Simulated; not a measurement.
# F3GeH: the cost of one run

Program: an electronic-structure code. Level of theory: RKS PBE0/def2-SVP. These are calculated values, not measurements.

### 1 The system as given

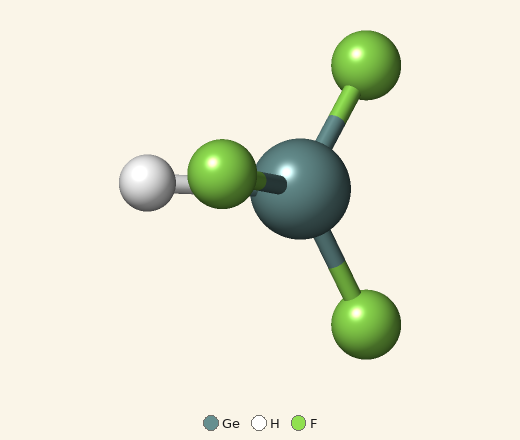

The starting structure, seen from a free direction (germanium teal, hydrogen white, fluorine green).

As a file:

```xyz
5

Ge    0.0000    0.0000    0.0000
H     0.9646    0.0000    1.4601
F     1.8114    0.0000    0.5034
F    -0.7913    1.3709   -0.5594
F    -0.7913   -1.3709   -0.5594
```

### 2 A restrained relaxation towards end A

Springs on the bonds that form and break draw the guess towards this end; the thresholds are loose.

input.yaml

```yaml
crystal:
  periodic: [false, false, false]
  atoms:
    - { symbol: Ge, position_ang: [0.0, 0.0, 0.0] }
    - { symbol: H, position_ang: [0.9646, 0.0, 1.4601] }
    - { symbol: F, position_ang: [1.8114, 0.0, 0.5034] }
    - { symbol: F, position_ang: [-0.7913, 1.3709, -0.5594] }
    - { symbol: F, position_ang: [-0.7913, -1.3709, -0.5594] }
basis:
  gaussian: { orbitals: def2-SVP }
hamiltonian:
  xc: pbe0
relax:
  f_tol: 0.15
  max_steps: 25
  restrain:
    - { distance: [1, 2], at: 2.12, k: 30.0 }
    - { distance: [0, 1], at: 1.55, k: 30.0 }
    - { distance: [0, 2], at: 1.68, k: 30.0 }
```

Command:

```
dft run input.yaml --threads 1 --pin off --max-ram 2048MiB --backend cpu --events-out ev --progress --plain --runs-dir out
```

What time and memory should one allow on 1 thread of Intel Xeon 6975P-C (Granite Rapids), shared host?

About 12 s, with a peak of 0.18 GiB.
